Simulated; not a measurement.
# Se on Ti(0001): the work function

The potential energy of an electron, averaged over planes parallel to the surface, for a clean slab of Ti(0001) and one with Se on its upper face (PBE). Zero is each slab's Fermi level.

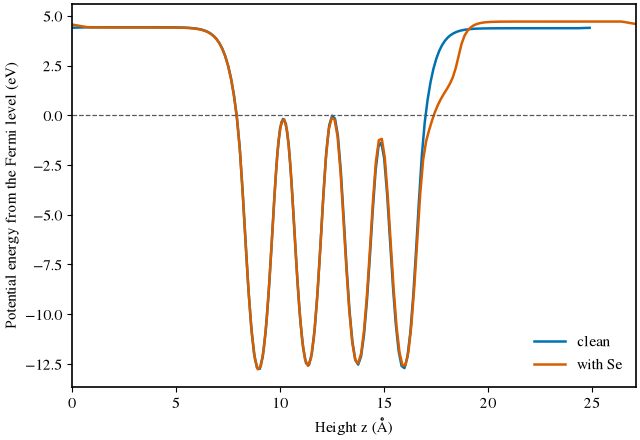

There is one Se atom to 30.1 Å² of surface. Se raises the work function of the covered face from 4.37 to 4.71 eV; the bare lower face of the same slab stays at 4.41 eV. A rise means that the layer carries a dipole with its negative end outwards, of 0.06 e Å for each adsorbate. The slopes at the cell's edges are the counter-step of the dipole correction.

Unless a measurement is named, the values are calculated.

Wall times of the underlying runs (PBE, cutoff 420 eV), all on 4 threads of AMD EPYC 7571, shared host:

| run | formula | atoms | k-mesh | wall time |
| --- | --- | --- | --- | --- |
| relaxation of atoms | Ti | 4 | 12×12×1 | 30 s |
| relaxation of atoms and DOS | Ti16Se | 17 | 6×6×1 | 5 min |
